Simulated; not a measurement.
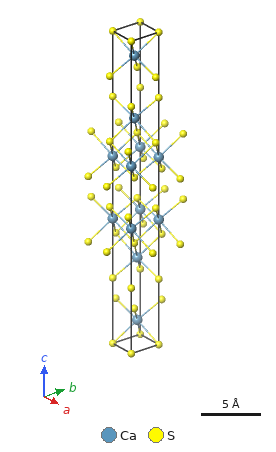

This is the input geometry for a relaxation of a crystal of Ca$_{2}$S$_{3}$ (built on the tetradymite_166 type) (coarse preliminary run). A ball-and-stick model of the conventional cell (3 times the calculation's cell), seen slightly off an axis. Lengths and directions refer to the drawn axes.

Case: tetradymite type (R-3m, No. 166).

These are results of DFT PBE, scalar-relativistic, plane waves, PAW, not measurements.

The input:
```yaml
crystal:
  lattice:
    - [1.961910881, 1.1327097753, 9.0944521238]
    - [-1.961910881, 1.1327097753, 9.0944521238]
    - [0.0, -2.2654195505, 9.0944521238]
  atoms:
    - { symbol: Ca, position: [0.4, 0.4, 0.4] }
    - { symbol: Ca, position: [0.6, 0.6, 0.6] }
    - { symbol: S, position: [0.0, 0.0, 0.0] }
    - { symbol: S, position: [0.2095, 0.2095, 0.2095] }
    - { symbol: S, position: [0.7905, 0.7905, 0.7905] }
basis:
  ecutwfc: 420
kpoints:
  mp_grid: { grid: [6, 6, 6] }
hamiltonian:
  xc: pbe
scf:
  occupations: { method: gaussian, width: 0.1 }
  lower_state_search: "off"
output:
  forces: true
  stress: true
  eigenvalues: true
relax:
  adjacent_minimum: "off"
  f_tol: 0.04
  max_steps: 70
  cell: { stress_tol: 0.4 }
```

Run as
```bash
dft run input.yaml --threads 1 --pin off --max-ram 2560MiB --backend cpu --events-out ev --progress --plain --runs-dir out
```

**What does the optimiser find from here?**

After 5 accepted moves (7 points after the start) the energy has fallen by 0.333 eV per cell of the calculation. The largest force component goes from 0.57 to 0.008 eV/Å. Pressure: 0.61 GPa at the start and −0.16 GPa at the end. The line search rejected the trial step at point 5 of the run, counted from 0. The SCF was repeated once at an unchanged geometry on a basis and grid sized afresh for the cell, which shifted the energy by 1.3 meV per cell of the calculation at most. The largest moves relative to the cell, 0.074 Å, are those of S4 and S5. S4 goes along +c. By element the largest moves are S 0.074 Å, Ca 0.055 Å. The volume changes by +0.9 %, with a = b 3.924 → 4.304 Å (+9.7 %), c 27.283 → 22.879 Å (−16.1 %). Some distances before and after: Ca1–S3 2.905 → 2.945 Å. Bond angles that change, for instance: Ca2–S4–Ca2 91.0° → 103.0°, S4–Ca2–S4 91.0° → 103.0°, S3–Ca2–S4 91.9° → 81.3°. The space group stays R-3m (No. 166).

Final geometry:

```xyz
5
Lattice="2.1520 1.2424 7.6264 -2.1520 1.2424 7.6264 0.0000 -2.4849 7.6264" Properties=species:S:1:pos:R:3 pbc="T T T"
Ca    0.0000    0.0000    9.2064
Ca    0.0000    0.0000   13.6727
S     0.0000    0.0000   22.8792
S     0.0000    0.0000    4.8672
S     0.0000    0.0000   18.0119
```

After the run, drawn alike:

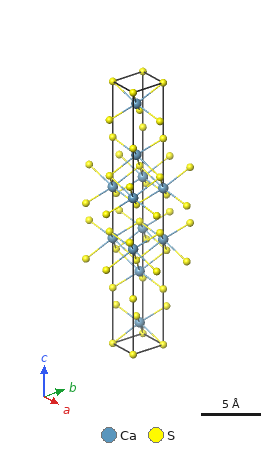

Limits of the set-up: without a dispersion correction the spacing of layers or molecules that only dispersion holds together is unreliable.

The PBE cell relaxation behind this (5 atoms in its input) took 22 s of wall time on one thread of Intel Xeon 6975P-C (Granite Rapids), with a peak memory of 0.46 GiB. The host was shared, so the time is rough. The program was a development build.
